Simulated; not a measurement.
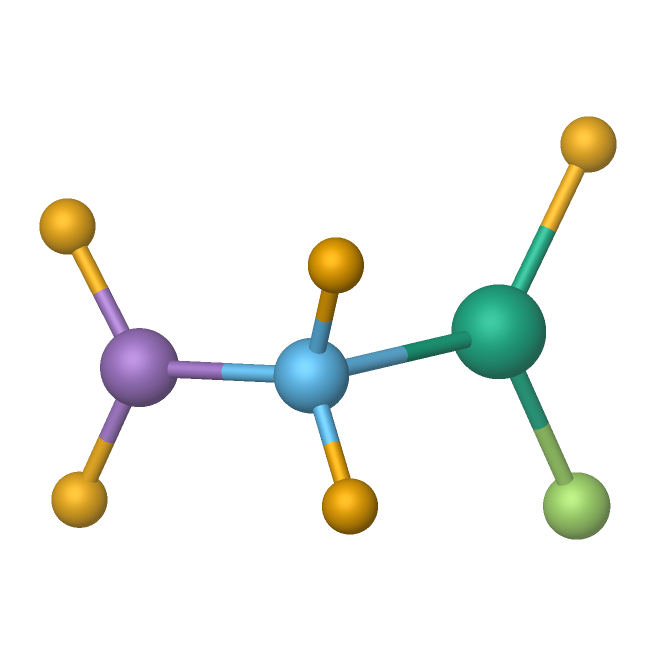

Ball-and-stick drawing of a structure. Colours: boron purple, carbon blue, aluminium teal, fluorine green, hydrogen orange.

What does the picture show?

The molecule is CH₅AlBF. The point group is C1. Coordination: 1 B trigonal planar; 1 C tetrahedral; 1 Al trigonal planar.

The parts below concern this one geometry. Atoms keep their numbers from picture to picture. The geometry was computed by an optimisation with PBE0-D4/def2-TZVP. No frequency run is at hand to confirm it as a minimum.

### Geometry

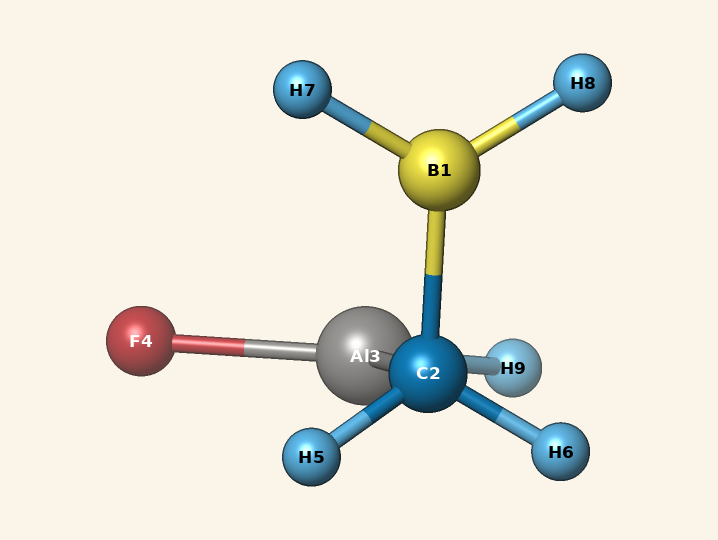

Al3 lies behind C2. The molecule seen a little off the C2–Al3 bond, C2 in front. Distant atoms are faded towards the background colour. No frequency run is at hand to confirm it as a minimum.

> What is the torsion angle B1–C2–Al3–F4? The sign is positive where the front bond must turn clockwise to cover the back bond.

−87°, about perpendicular.

### Electronic properties

No frequency run is at hand to confirm it as a minimum. Level of theory: RKS PBE0-D4/def2-TZVPP.

What does the calculation give?

- HOMO energy (Kohn–Sham orbital): −8.56 eV
- LUMO energy (Kohn–Sham orbital): −1.84 eV
- HOMO–LUMO gap: 6.72 eV
- dispersion correction: −11.4 kJ/mol

### Dipole moment

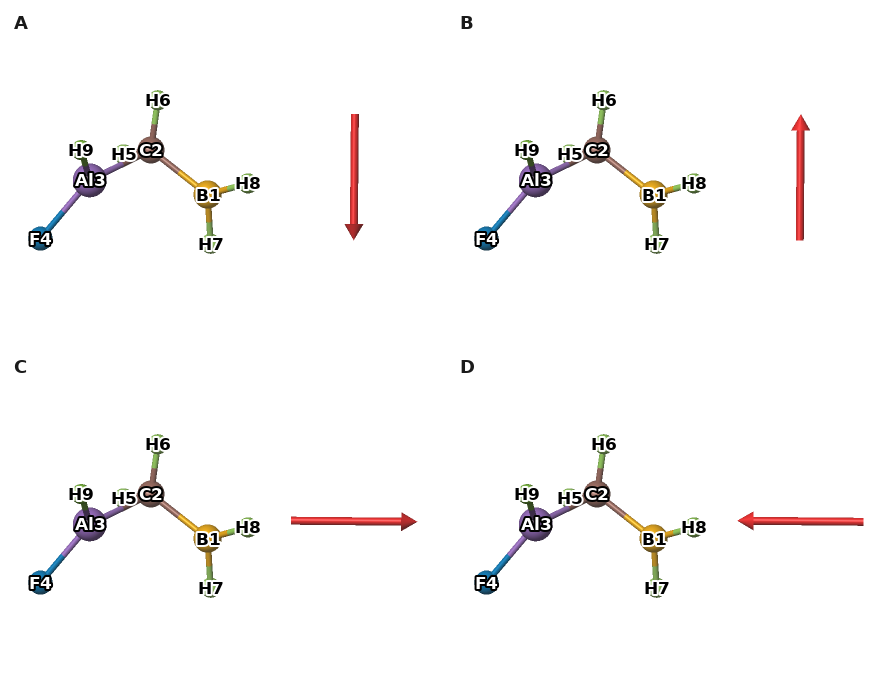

The same molecule four times, each with an arrow. No frequency run is at hand to confirm it as a minimum. Method: RKS PBE0-D4/def2-TZVP.

> Which arrow points along the dipole moment, from the negative to the positive end?

B. The dipole moment is 1.76 D; it points from the side of F4, H7 to the side of H6 (the outermost atoms at the two ends).

### Charges

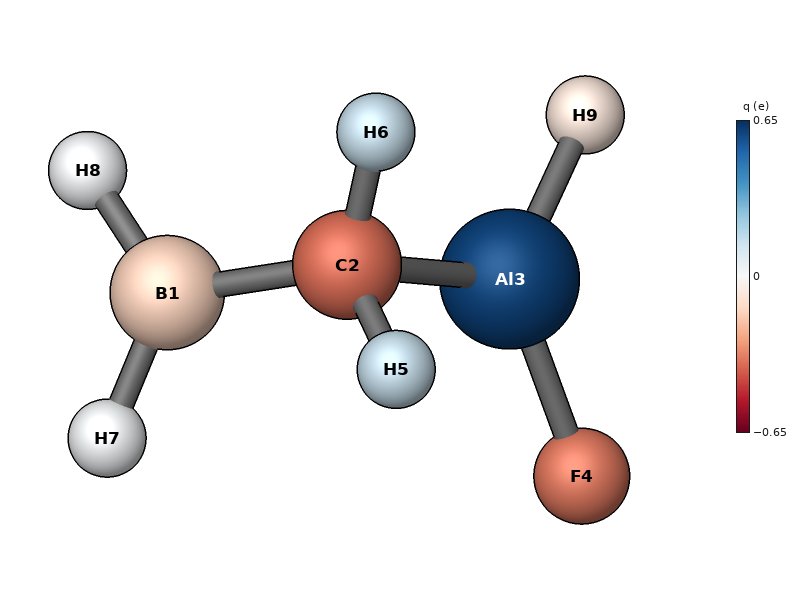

Atoms are coloured by their Mulliken charges. No frequency run is at hand to confirm it as a minimum. Properties computed with RKS PBE0-D4/def2-TZVP.

> Which atom carries the highest charge (most positive or least negative)?

Al3 (0.60 e).

> And the lowest?

C2 (−0.36 e).

List the Mulliken charges.

```
atom  value (e)
  B1      −0.15
  C2      −0.36
 Al3       0.60
  F4      −0.34
  H5       0.14
  H6       0.14
  H7       0.02
  H8       0.01
  H9      −0.07
```

Mulliken values depend strongly on the basis set and can even reverse the polarity of a bond.

Wall times with 9 atoms in the input: PBE0-D4/def2-TZVPP, 2.8 s; PBE0-D4/def2-TZVP, 52 s. They ran on 2 threads of Arm Neoverse V2. Launch command: `dft run in.yaml --threads 2 --pin off --events-out ev --progress --plain --max-ram 4352MiB`. The times give a sense of scale, and aren't a controlled comparison. The hosts were shared, so the times are rough. The program was a development build.
